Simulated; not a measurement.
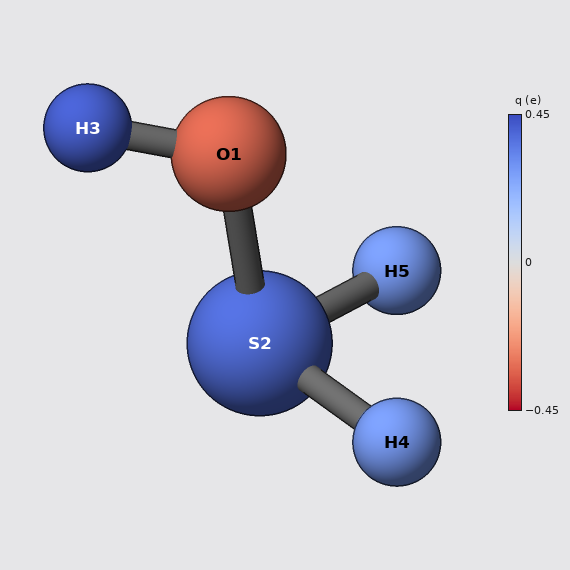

Atoms are coloured by their Mulliken charges. The species has charge +1 and is a spin singlet. The computed structure is the end point of a PBE0-D4/def2-TZVP optimisation. No frequency run is at hand to confirm it as a minimum. Method: RKS PBE0-D4/def2-TZVP.

Which atom carries the highest charge (most positive or least negative)?

Answer. H3 (0.40 e).

And the lowest?

Answer. O1 (−0.32 e).

Give the Mulliken charges atom by atom.

```
atom  value (e)
  O1      −0.32
  S2       0.38
  H3       0.40
  H4       0.27
  H5       0.27
```

Mulliken values depend strongly on the basis set and can even reverse the polarity of a bond.

Cost: a run of the PBE0-D4/def2-TZVP calculation behind this (5 atoms in its input) needed 12 s (wall time) on 2 threads of AMD EPYC. The host was shared with other jobs. The program was a development build.
